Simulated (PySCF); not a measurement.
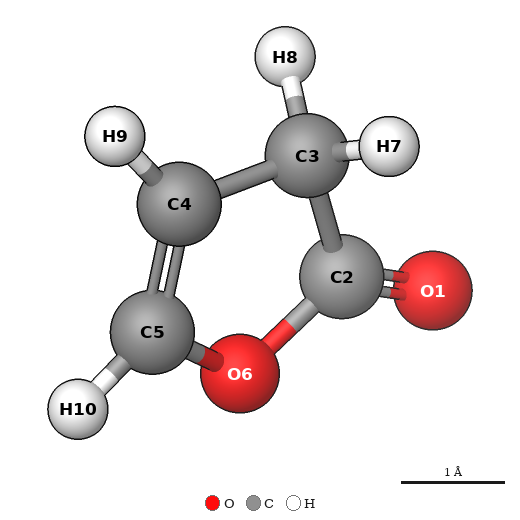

Numbered structure. Geometry: a frame of a GFN2-xTB molecular-dynamics simulation, not a minimum.

Give the bond lengths.

```json
{"bond": "O1–C2", "length (Å)": "1.202", "order": "double"}
{"bond": "C2–C3", "length (Å)": "1.604", "order": "single"}
{"bond": "C2–O6", "length (Å)": "1.389", "order": "single"}
{"bond": "C3–C4", "length (Å)": "1.495", "order": "single"}
{"bond": "C3–H7", "length (Å)": "1.063", "order": "single"}
{"bond": "C3–H8", "length (Å)": "1.134", "order": "single"}
{"bond": "C4–C5", "length (Å)": "1.367", "order": "double"}
{"bond": "C4–H9", "length (Å)": "1.076", "order": "single"}
{"bond": "C5–O6", "length (Å)": "1.392", "order": "single"}
{"bond": "C5–H10", "length (Å)": "1.066", "order": "single"}
```

The PBE0/pcSseg-1 NMR shielding run behind this (10 atoms in its input) took 24 s of wall time on one thread (processor not recorded).
